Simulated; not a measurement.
# TaBe3Se5: a trial structure relaxed

Where does this trial cell of TaBe3Se5 go when cell and atoms are let free?

Computed with an electronic-structure code (DFT PBE, scalar-relativistic, plane waves, PAW, unless a step's input says otherwise).

## Step 1: The system as given

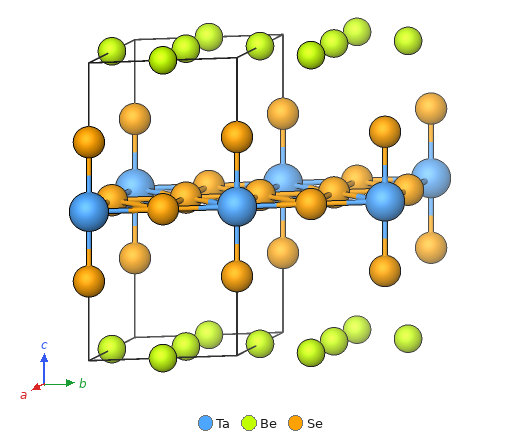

The starting structure, seen slightly off an axis (tantalum blue, beryllium green, selenium orange). 1×2×1 cells are drawn. Atoms on the faces are drawn again on the opposite ones.

Structure file:

```
Ta Be Se
1.0
     4.98537    0.00000    0.00000
    -2.49268    4.31745    0.00000
     0.00000    0.00000    9.92509
Ta Be Se
1 3 5
Cartesian
  0.0000 0.0000 4.9625
  2.4927 0.0000 0.0000
  -1.2463 2.1587 0.0000
  1.2463 2.1587 0.0000
  0.0000 0.0000 7.2815
  0.0000 0.0000 2.6436
  2.4927 0.0000 4.9625
  -1.2463 2.1587 4.9625
  1.2463 2.1587 4.9625
```

Recipe of the guess: random cell by space group and Wyckoff sites (P6/mmm, No. 191). The dimensions are guesses.

## Step 2: Probe: one point on a coarse mesh

The input, input.yaml:

```yaml
crystal:
  lattice:
    - [4.98536554, 0.0, 0.0]
    - [-2.49268277, 4.3174532, 0.0]
    - [0.0, 0.0, 9.92508908]
  atoms:
    - { symbol: Ta, position: [0.0, 0.0, 0.5] }
    - { symbol: Be, position: [0.5, 0.0, 0.0] }
    - { symbol: Be, position: [0.0, 0.5, 0.0] }
    - { symbol: Be, position: [0.5, 0.5, 0.0] }
    - { symbol: Se, position: [0.0, 0.0, 0.73364477] }
    - { symbol: Se, position: [0.0, 0.0, 0.26635523] }
    - { symbol: Se, position: [0.5, 0.0, 0.5] }
    - { symbol: Se, position: [0.0, 0.5, 0.5] }
    - { symbol: Se, position: [0.5, 0.5, 0.5] }
basis:
  ecutwfc: 420
kpoints:
  mp_grid: { grid: [6, 6, 2] }
hamiltonian:
  xc: pbe
scf:
  occupations: { method: gaussian, width: 0.1 }
  lower_state_search: "off"
output:
  forces: true
  stress: true
  eigenvalues: true
```

Started as:

```bash
$ dft run input.yaml --threads 1 --pin off --max-ram 2560MiB --backend cpu --events-out ev --progress --plain --runs-dir out
```

Output (excerpt; [...] marks lines left out):

```text
[...]
SCF converged after 8 iterations
Free energy (F): -37546.803474 eV
[...]
E sigma→0 (E₀):  -37546.792916 eV
Entropy (-TS):   -0.021115 eV (-2.346 meV/atom)
Fermi energy:    6.443053 eV
[...]
--- Forces (eV/Å), atoms counted from 1 ---
  atom   1  Ta     0.00000000    -0.00000000     0.00000000
  atom   2  Be     0.00000000     0.00000000     0.00000000
  atom   3  Be     0.00000000     0.00000000     0.00000000
  atom   4  Be     0.00000000    -0.00000000     0.00000000
  atom   5  Se     0.00000000     0.00000000     4.64299922
  atom   6  Se     0.00000000     0.00000000    -4.64299922
  atom   7  Se     0.00000000     0.00000000     0.00000000
  atom   8  Se     0.00000000     0.00000000     0.00000000
[...]
--- Stress (GPa, compression-positive) ---
       16.447094       0.000000       0.000000
        0.000000      16.447094       0.000000
        0.000000       0.000000       8.487058
  P = ⅓ Tr σ = 13.7937 GPa (137.937 kbar)
--- Band table (eV; the first three rows and the last of 14) ---
[...]
```

Wall time 5.2 s (1 thread of INTEL XEON PLATINUM 8581C at 2.30GHz (Emerald Rapids), shared host); peak memory 0.59 GiB.

From the probe: pressure 13.8 GPa, largest force 4.64 eV/Å, gap on this mesh none (metal). A guess like this is first relaxed loosely on the coarse mesh.

## Step 3: Spin check on a coarse mesh

input.yaml, as its differences from that of step 2:

```diff
@@ -6,3 +6,3 @@
   atoms:
-    - { symbol: Ta, position: [0.0, 0.0, 0.5] }
+    - { symbol: Ta, position: [0.0, 0.0, 0.5], spin: 1.0 }
     - { symbol: Be, position: [0.5, 0.0, 0.0] }
@@ -28 +28,4 @@
   eigenvalues: true
+  populations: true
+magnetization:
+  spin_polarized: true
```

Started as:

```bash
$ dft run input.yaml --threads 1 --pin off --max-ram 2560MiB --backend cpu --events-out ev --progress --plain --runs-dir out
```

Output (excerpt; [...] marks lines left out):

```text
[...]
SCF converged after 18 iterations
Magnetization: -0.0000 μB (49.5000 up, 49.5000 down)
Absolute magnetization: 0.0000 μB (∫|ρ↑−ρ↓|, with the PAW one-centre terms)
Spin contamination: 0.0000 ħ² per cell (⟨S²⟩ above its minimum at these occupations)
[...]
Free energy (F): -37546.803474 eV
[...]
E sigma→0 (E₀):  -37546.792917 eV
Entropy (-TS):   -0.021114 eV (-2.346 meV/atom)
Fermi energy:    6.443038 eV
[...]
--- Band table (eV; the first three rows and the last of 28) ---
[...]
--- Löwdin populations: 9 sites ---
  site symbol       q [e]    m [muB]
     0     Ta     12.6729     0.0000
     1     Be      1.2857    -0.0000
     2     Be      1.2857    -0.0000
     3     Be      1.2857    -0.0000
     4     Se     16.5125    -0.0000
     5     Se     16.5125    -0.0000
     6     Se     15.8785    -0.0000
     7     Se     15.8785    -0.0000
     8     Se     15.8785    -0.0000
  spilling = 0.018277 (of n_electrons = 99.000000)
```

Wall time 20 s (1 thread of INTEL XEON PLATINUM 8581C at 2.30GHz (Emerald Rapids), shared host); peak memory 0.72 GiB.

Per atom:

```
atom  Löwdin electrons
 Ta1             12.67
 Be2              1.29
 Be3              1.29
 Be4              1.29
 Se5             16.51
 Se6             16.51
 Se7             15.88
 Se8             15.88
 Se9             15.88
```

The Löwdin counts miss 1.81 of the 99 electrons, which the atomic orbitals do not span, so they are no charges.

The same cell is solved with trial moments on Ta. The largest site moment that stays is 0.00 μB and the cell's total 0.00 μB. The workflow keeps spin only above 0.25 μB on a site, so the next run goes without spin.

[end of part 1 of 3]
